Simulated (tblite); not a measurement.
# Saddle-point search, with input and output: B$_{4}$SiH$_{12}$

B$_{4}$SiH$_{12}$ (arachno-B4H10 (SiH3 for H, site b on B)), computed with GFN2-xTB saddle search (eigenvector following) and harmonic vibrations, gas phase (tblite 0.8.0).

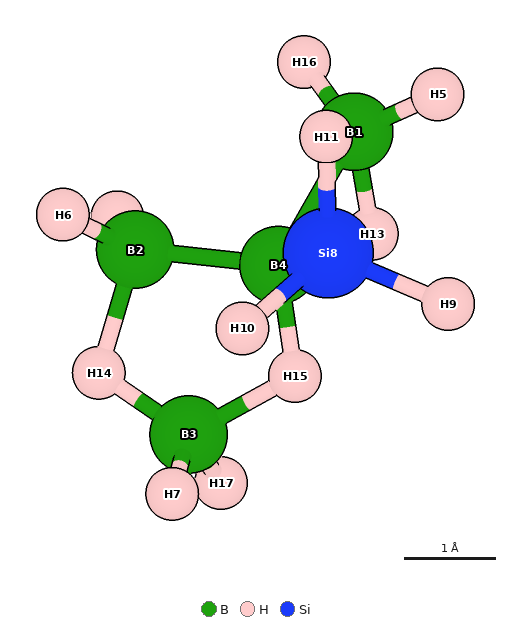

The input geometry (ball-and-stick view, seen at a tilt; atoms are numbered from 1 in the order of the input). Bond lengths as drawn: B–B 1.71 to 1.77 Å, B–H 1.17 to 1.44 Å, B–Si 2.01 Å and H–Si 1.47 to 1.48 Å.

Input:
```
{"job": {"xc": "GFN2-xTB", "basis": "xTB", "kind": "saddle"}, "charge": 0, "multiplicity": 1}
B      0.430597     1.379886     1.388544
B     -1.402393    -0.504352     0.525600
B     -1.217688    -0.359910    -1.603277
B      0.038837     0.285958     0.059350
H      1.531502     1.730464     1.614561
H     -1.267878    -1.572944     1.017835
H     -0.697357    -1.191825    -2.256856
Si     1.873776    -0.536760     0.025825
H      2.857085     0.219604    -0.773334
H      1.718133    -1.830431    -0.663616
H      2.569476    -0.868540     1.275192
H     -2.320429     0.106149     0.952965
H      0.031486     1.716342     0.256501
H     -1.929773    -0.887837    -0.748580
H     -0.072390     0.338261    -1.182402
H     -0.331984     1.484485     2.271636
H     -1.810999     0.491449    -2.159943
```

The first line tells a small driver script what to run in tblite; the rest is the geometry in Å.

Run on 1 CPU thread, shared host.

Launch command:
```bash
OMP_NUM_THREADS=1 python <driver script> task.json out
```

Log:
```
step      E/eV     max force
  0    -345.36137   0.0348
  1    -345.37486   0.0549
  2    -345.38262   0.1087
  3    -345.37881   0.0282
  4    -345.38367   0.0307
  5    -345.38692   0.0405
  6    -345.38983   0.0226
  7    -345.39236   0.0388
  8    -345.39354   0.0367
  9    -345.39443   0.0248
 10    -345.39956   0.0851
 11    -345.39555   0.0154
 12    -345.39837   0.0345
 13    -345.40182   0.0542
 14    -345.40755   0.0307
 15    -345.41592   0.0956
 16    -345.41067   0.0327
 17    -345.41452   0.0365
 18    -345.41887   0.0397
 19    -345.42370   0.0425
 20    -345.42904   0.0454
 21    -345.43495   0.0479
 22    -345.44139   0.0510
 23    -345.44833   0.0543
 24    -345.45575   0.0564
 25    -345.46361   0.0576
 26    -345.47134   0.0581
 27    -345.47896   0.0636
 28    -345.48389   0.0670
 29    -345.48932   0.0757
 30    -345.49447   0.0738
 31    -345.50266   0.0673
 32    -345.51335   0.0666
 33    -345.53248   0.0908
 34    -345.55130   0.0973
 35    -345.56796   0.1006
 36    -345.58365   0.0487
 37    -345.59797   0.0650
 38    -345.60916   0.0572
 39    -345.61632   0.0641
 40    -345.61861   0.0540
 41    -345.61888   0.0014
lowest wavenumbers (cm-1): -257.7 128.8 175.8 212.2 240.4 272.8
```

Trajectory as extended XYZ (Å, eV, eV/Å), 12 frames, from step=0 to step=41:
```
17
Properties=species:S:1:pos:R:3:forces:R:3 step=0 energy=-345.36137
B     0.4306    1.3799    1.3885    0.0110   0.0010  -0.0020
B    -1.4024   -0.5044    0.5256   -0.0140   0.0000   0.0010
B    -1.2177   -0.3599   -1.6033   -0.0120   0.0060  -0.0020
B     0.0388    0.2860    0.0593   -0.0160   0.0040  -0.0060
H     1.5315    1.7305    1.6146    0.0000   0.0120  -0.0280
H    -1.2679   -1.5729    1.0178    0.0070  -0.0210  -0.0090
H    -0.6974   -1.1918   -2.2569   -0.0240   0.0020  -0.0020
Si    1.8738   -0.5368    0.0258    0.0000   0.0000   0.0140
H     2.8571    0.2196   -0.7733    0.0120   0.0190   0.0240
H     1.7181   -1.8304   -0.6636    0.0140   0.0030   0.0000
H     2.5695   -0.8685    1.2752   -0.0080  -0.0090   0.0230
H    -2.3204    0.1061    0.9530    0.0270  -0.0140   0.0170
H     0.0315    1.7163    0.2565   -0.0100  -0.0070  -0.0160
H    -1.9298   -0.8878   -0.7486   -0.0190   0.0170  -0.0020
H    -0.0724    0.3383   -1.1824    0.0110  -0.0180  -0.0030
H    -0.3320    1.4845    2.2716    0.0100  -0.0100  -0.0150
H    -1.8110    0.4914   -2.1599    0.0100   0.0150   0.0050
17
Properties=species:S:1:pos:R:3:forces:R:3 step=3 energy=-345.37881
B     0.4138    1.3905    1.3482   -0.0030   0.0040  -0.0070
B    -1.3880   -0.5224    0.5298   -0.0070  -0.0020   0.0060
B    -1.2546   -0.3428   -1.5882   -0.0070  -0.0010  -0.0040
B     0.0544    0.2583    0.0401   -0.0010   0.0000  -0.0070
H     1.5165    1.7302    1.5822   -0.0020   0.0060  -0.0090
H    -1.2401   -1.6135    0.9680    0.0060   0.0000  -0.0110
H    -0.8041   -1.2098   -2.2491   -0.0200   0.0170   0.0020
Si    1.8975   -0.5427    0.0423    0.0160  -0.0070   0.0000
H     2.9087    0.2757   -0.6563   -0.0060  -0.0090   0.0260
H     1.8147   -1.8043   -0.7181    0.0110   0.0150   0.0080
H     2.5191   -0.9226    1.3185   -0.0150  -0.0050  -0.0030
H    -2.2720    0.0789    1.0341    0.0190  -0.0200   0.0030
H     0.0380    1.6945    0.1998   -0.0010  -0.0030  -0.0070
H    -1.9940   -0.8231   -0.7262    0.0010   0.0070   0.0040
H    -0.0501    0.2737   -1.2006    0.0020  -0.0090  -0.0020
H    -0.3615    1.5335    2.2139    0.0030   0.0050  -0.0130
H    -1.7986    0.5460   -2.1383    0.0030   0.0020   0.0120
17
Properties=species:S:1:pos:R:3:forces:R:3 step=7 energy=-345.39236
B     0.4040    1.4254    1.2647    0.0000   0.0010  -0.0040
B    -1.3489   -0.5690    0.5209   -0.0160  -0.0020   0.0140
B    -1.3112   -0.3005   -1.5557   -0.0070  -0.0050  -0.0200
B     0.0676    0.2358   -0.0066    0.0010   0.0000  -0.0070
H     1.5020    1.7857    1.4903   -0.0020   0.0000  -0.0020
H    -1.1460   -1.6780    0.8924   -0.0050   0.0160  -0.0100
H    -0.9501   -1.1524   -2.2899   -0.0120   0.0310   0.0200
Si    1.9109   -0.5589    0.0905    0.0000   0.0010   0.0060
H     2.9837    0.2893   -0.4602   -0.0020  -0.0010   0.0030
H     1.9109   -1.7778   -0.7403    0.0010  -0.0020   0.0020
H     2.3966   -1.0106    1.4020   -0.0040   0.0030  -0.0040
H    -2.1999   -0.0149    1.1266    0.0250  -0.0180  -0.0140
H     0.0307    1.6751    0.1061    0.0020  -0.0020   0.0020
H    -2.0392   -0.8016   -0.6905    0.0020   0.0000   0.0040
H    -0.0009    0.2108   -1.2419    0.0010  -0.0010   0.0010
H    -0.3758    1.5972    2.1204    0.0000   0.0000  -0.0040
H    -1.8345    0.6444   -2.0288    0.0150  -0.0200   0.0130
17
Properties=species:S:1:pos:R:3:forces:R:3 step=11 energy=-345.39555
B     0.3706    1.4271    1.2249    0.0020   0.0030   0.0000
B    -1.3238   -0.5903    0.4923   -0.0050  -0.0030   0.0040
B    -1.3408   -0.2709   -1.5064   -0.0060  -0.0020   0.0020
B     0.0854    0.2354   -0.0611   -0.0010   0.0040  -0.0070
H     1.4657    1.7712    1.4893   -0.0140  -0.0040   0.0000
H    -1.0790   -1.6985    0.8408    0.0030   0.0030  -0.0030
H    -1.0200   -1.1006   -2.2827   -0.0020   0.0040   0.0040
Si    1.9175   -0.5736    0.1055    0.0000  -0.0010   0.0030
H     3.0103    0.2669   -0.4168    0.0010  -0.0010   0.0020
H     1.9431   -1.8030   -0.7092    0.0010   0.0000   0.0000
H     2.3565   -1.0101    1.4384   -0.0030  -0.0010  -0.0010
H    -2.1354   -0.0575    1.1655    0.0090  -0.0030  -0.0010
H     0.0437    1.6680    0.0510    0.0020  -0.0020   0.0020
H    -2.0747   -0.8016   -0.6550   -0.0040  -0.0020   0.0030
H     0.0754    0.2091   -1.2844    0.0140   0.0060  -0.0020
H    -0.4380    1.6320    2.0463    0.0040   0.0000  -0.0110
H    -1.8564    0.6963   -1.9384   -0.0010  -0.0010   0.0050
17
Properties=species:S:1:pos:R:3:forces:R:3 step=14 energy=-345.40755
B     0.3096    1.4240    1.2004    0.0000   0.0100   0.0000
B    -1.2942   -0.5919    0.4754   -0.0050  -0.0080   0.0180
B    -1.3622   -0.2559   -1.4487   -0.0120   0.0000   0.0050
B     0.1162    0.2496   -0.1234    0.0030   0.0020  -0.0220
H     1.3982    1.7004    1.5563   -0.0250  -0.0150   0.0070
H    -1.0065   -1.6902    0.8230    0.0090   0.0040  -0.0080
H    -1.0586   -1.0772   -2.2417   -0.0070   0.0070   0.0040
Si    1.9252   -0.5970    0.0921    0.0030  -0.0040   0.0030
H     3.0378    0.2460   -0.3846   -0.0010  -0.0050   0.0080
H     1.9742   -1.8193   -0.7314    0.0050  -0.0010   0.0000
H     2.3166   -1.0423    1.4369   -0.0080  -0.0020  -0.0030
H    -2.0651   -0.0686    1.2021    0.0220  -0.0100   0.0000
H     0.0863    1.6703    0.0025    0.0080  -0.0020   0.0000
H    -2.1017   -0.8047   -0.6027   -0.0070  -0.0010   0.0080
H     0.1583    0.2411   -1.3331    0.0270   0.0100  -0.0030
H    -0.5483    1.7036    1.9463   -0.0060   0.0110  -0.0280
H    -1.8858    0.7121   -1.8693   -0.0050   0.0050   0.0120
17
Properties=species:S:1:pos:R:3:forces:R:3 step=18 energy=-345.41887
B     0.2775    1.4252    1.1873   -0.0130   0.0050  -0.0030
B    -1.2759   -0.5931    0.4746    0.0080  -0.0020   0.0020
B    -1.3742   -0.2492   -1.4241   -0.0060   0.0050   0.0090
B     0.1325    0.2544   -0.1547    0.0060   0.0010  -0.0140
H     1.3571    1.6574    1.5965   -0.0280  -0.0170   0.0120
H    -0.9706   -1.6877    0.8168    0.0160  -0.0020  -0.0090
H    -1.0778   -1.0665   -2.2241   -0.0120   0.0080   0.0060
Si    1.9284   -0.6101    0.0848    0.0020  -0.0050   0.0000
H     3.0495    0.2369   -0.3646    0.0050  -0.0060   0.0080
H     1.9921   -1.8254   -0.7475    0.0080  -0.0050  -0.0010
H     2.2952   -1.0631    1.4337   -0.0080  -0.0040   0.0010
H    -2.0267   -0.0760    1.2254    0.0210  -0.0090   0.0110
H     0.1132    1.6709   -0.0190    0.0110  -0.0020  -0.0060
H    -2.1105   -0.8039   -0.5750   -0.0050   0.0030   0.0130
H     0.1963    0.2608   -1.3582    0.0170   0.0070  -0.0120
H    -0.6029    1.7511    1.8863   -0.0140   0.0170  -0.0330
H    -1.9032    0.7185   -1.8383   -0.0070   0.0070   0.0160
17
Properties=species:S:1:pos:R:3:forces:R:3 step=22 energy=-345.44139
B     0.2342    1.4274    1.1629   -0.0180   0.0050  -0.0070
B    -1.2468   -0.5997    0.4706    0.0120  -0.0040   0.0020
B    -1.3933   -0.2361   -1.3881   -0.0070   0.0070   0.0120
B     0.1528    0.2586   -0.2047    0.0080   0.0000  -0.0210
H     1.2947    1.6067    1.6411   -0.0360  -0.0210   0.0140
H    -0.9181   -1.6919    0.7975    0.0210  -0.0040  -0.0140
H    -1.1124   -1.0458   -2.2013   -0.0180   0.0110   0.0080
Si    1.9306   -0.6277    0.0812    0.0010  -0.0070   0.0010
H     3.0651    0.2214   -0.3309    0.0060  -0.0080   0.0110
H     2.0157   -1.8357   -0.7589    0.0100  -0.0070   0.0020
H     2.2610   -1.0884    1.4368   -0.0120  -0.0050   0.0040
H    -1.9615   -0.0939    1.2637    0.0340  -0.0130   0.0160
H     0.1448    1.6693   -0.0492    0.0130  -0.0030  -0.0090
H    -2.1253   -0.7988   -0.5332   -0.0060   0.0060   0.0180
H     0.2574    0.2908   -1.3987    0.0240   0.0100  -0.0170
H    -0.6707    1.8096    1.7993   -0.0200   0.0210  -0.0420
H    -1.9282    0.7342   -1.7882   -0.0090   0.0100   0.0220
17
Properties=species:S:1:pos:R:3:forces:R:3 step=26 energy=-345.47134
B     0.1951    1.4311    1.1382   -0.0200   0.0050  -0.0130
B    -1.2175   -0.6114    0.4606    0.0170  -0.0090   0.0000
B    -1.4128   -0.2246   -1.3500   -0.0080   0.0110   0.0140
B     0.1678    0.2623   -0.2662    0.0100  -0.0020  -0.0340
H     1.2318    1.5632    1.6770   -0.0350  -0.0190   0.0110
H    -0.8687   -1.7014    0.7718    0.0260  -0.0110  -0.0230
H    -1.1437   -1.0250   -2.1762   -0.0250   0.0140   0.0080
Si    1.9255   -0.6442    0.0831   -0.0030  -0.0080   0.0040
H     3.0732    0.2014   -0.3012    0.0040  -0.0100   0.0190
H     2.0266   -1.8496   -0.7583    0.0090  -0.0090   0.0070
H     2.2251   -1.1051    1.4454   -0.0210  -0.0040   0.0090
H    -1.8810   -0.1103    1.3007    0.0510  -0.0170   0.0220
H     0.1667    1.6683   -0.0724    0.0100  -0.0030  -0.0140
H    -2.1443   -0.7955   -0.4894   -0.0080   0.0090   0.0240
H     0.3391    0.3386   -1.4450    0.0320   0.0160  -0.0200
H    -0.7278    1.8549    1.7193   -0.0260   0.0230  -0.0430
H    -1.9552    0.7471   -1.7372   -0.0130   0.0130   0.0290
17
Properties=species:S:1:pos:R:3:forces:R:3 step=29 energy=-345.48932
B     0.1854    1.4346    1.1253   -0.0160   0.0080  -0.0160
B    -1.2077   -0.6288    0.4420    0.0090  -0.0110   0.0190
B    -1.4265   -0.2180   -1.3263    0.0020   0.0140  -0.0020
B     0.1676    0.2635   -0.3130    0.0200   0.0030  -0.0490
H     1.2126    1.5557    1.6812   -0.0120   0.0000  -0.0010
H    -0.8493   -1.7185    0.7421    0.0280  -0.0160  -0.0310
H    -1.1606   -1.0097   -2.1622   -0.0320   0.0170   0.0030
Si    1.9146   -0.6505    0.0945   -0.0140  -0.0090   0.0090
H     3.0658    0.1873   -0.2980    0.0050  -0.0110   0.0310
H     2.0170   -1.8662   -0.7312    0.0030  -0.0060   0.0130
H     2.2114   -1.0910    1.4637   -0.0340  -0.0060   0.0160
H    -1.8224   -0.1217    1.3166    0.0680  -0.0320   0.0090
H     0.1624    1.6682   -0.0805    0.0000   0.0000  -0.0220
H    -2.1687   -0.7960   -0.4683    0.0000   0.0060   0.0230
H     0.4160    0.3802   -1.4732    0.0150   0.0130  -0.0020
H    -0.7466    1.8548    1.6938   -0.0210   0.0160  -0.0320
H    -1.9711    0.7560   -1.7064   -0.0210   0.0140   0.0320
17
Properties=species:S:1:pos:R:3:forces:R:3 step=33 energy=-345.53248
B     0.1852    1.4834    1.0797   -0.0070   0.0070  -0.0090
B    -1.1475   -0.6699    0.4191   -0.0080  -0.0040   0.0360
B    -1.4465   -0.2127   -1.2913   -0.0040   0.0140  -0.0090
B     0.1681    0.2813   -0.4107    0.0140  -0.0090  -0.0140
H     1.2158    1.6140    1.6230   -0.0060   0.0150  -0.0140
H    -0.7494   -1.7572    0.6763    0.0000  -0.0090  -0.0410
H    -1.2081   -0.9889   -2.1510   -0.0400   0.0290   0.0020
Si    1.8637   -0.6671    0.1249    0.0150   0.0050   0.0270
H     3.0667    0.1538   -0.1257   -0.0250  -0.0190   0.0280
H     2.0059   -1.8422   -0.7534    0.0120  -0.0010   0.0300
H     2.0255   -1.1842    1.4916   -0.0180   0.0200  -0.0130
H    -1.6536   -0.1673    1.3655    0.0680  -0.0510  -0.0320
H     0.1296    1.6868   -0.1212    0.0010  -0.0060  -0.0170
H    -2.1676   -0.8183   -0.4083    0.0080   0.0090   0.0140
H     0.5022    0.4615   -1.5383    0.0020  -0.0170   0.0000
H    -0.7538    1.8772    1.6550   -0.0070   0.0000  -0.0210
H    -2.0362    0.7500   -1.6353   -0.0050   0.0170   0.0340
17
Properties=species:S:1:pos:R:3:forces:R:3 step=37 energy=-345.59797
B     0.1734    1.4997    0.9785    0.0040   0.0030  -0.0070
B    -1.0737   -0.7603    0.3717   -0.0040  -0.0150   0.0230
B    -1.5144   -0.1218   -1.2399   -0.0180   0.0070  -0.0150
B     0.1858    0.2427   -0.4831    0.0050  -0.0050  -0.0130
H     1.1830    1.7037    1.5384   -0.0140   0.0050  -0.0130
H    -0.6877   -1.8809    0.4480   -0.0150   0.0310  -0.0240
H    -1.4217   -0.8255   -2.1869   -0.0210   0.0460   0.0370
Si    1.8533   -0.6669    0.2110    0.0060  -0.0010   0.0060
H     3.0595    0.1596    0.0097   -0.0080  -0.0020   0.0140
H     2.0789   -1.8770   -0.5989    0.0080   0.0090   0.0200
H     1.9259   -1.1196    1.6068   -0.0080   0.0070   0.0000
H    -1.4144   -0.3567    1.4324    0.0290  -0.0380  -0.0440
H     0.1502    1.6513   -0.2295    0.0070  -0.0050  -0.0080
H    -2.1868   -0.7686   -0.3391    0.0130   0.0040   0.0110
H     0.5673    0.3639   -1.6014   -0.0020  -0.0150   0.0060
H    -0.8041    1.8545    1.5133    0.0020  -0.0080  -0.0200
H    -2.0744    0.9019   -1.4309    0.0170  -0.0220   0.0250
17
Properties=species:S:1:pos:R:3:forces:R:3 step=41 energy=-345.61888
B     0.1604    1.4860    0.8801    0.0000   0.0000   0.0000
B    -1.0303   -0.8164    0.3397    0.0000   0.0000   0.0000
B    -1.5713   -0.0404   -1.1764    0.0000   0.0000   0.0000
B     0.2086    0.2051   -0.5237    0.0000   0.0000   0.0000
H     1.1291    1.7372    1.4910    0.0000   0.0000   0.0000
H    -0.6628   -1.9421    0.2744    0.0000   0.0000   0.0000
H    -1.5918   -0.6597   -2.1809    0.0000   0.0000   0.0000
Si    1.8635   -0.6591    0.2718    0.0010   0.0000   0.0000
H     3.0552    0.1963    0.1165   -0.0010  -0.0010   0.0000
H     2.1741   -1.8840   -0.4840    0.0000   0.0000   0.0000
H     1.8668   -1.0729    1.6814    0.0000   0.0000  -0.0010
H    -1.2723   -0.5082    1.4558    0.0000   0.0000   0.0000
H     0.2206    1.6150   -0.3327    0.0000   0.0000   0.0000
H    -2.1938   -0.7346   -0.2788    0.0000   0.0000   0.0000
H     0.5918    0.2340   -1.6453    0.0000   0.0000   0.0000
H    -0.8576    1.8251    1.3438    0.0000   0.0000   0.0000
H    -2.0902    1.0187   -1.2325    0.0000   0.0000   0.0000
```

Results in brief:

```json
{"quantity": "outcome", "value": "converged"}
{"quantity": "total energy", "value": "−345.6189 eV"}
{"quantity": "point group", "value": "C1"}
{"quantity": "wall time", "value": "5.6 s"}
{"quantity": "peak memory", "value": "0.18 GiB"}
```

Hardware: one thread of Arm Neoverse V2. The machine was shared with other jobs.
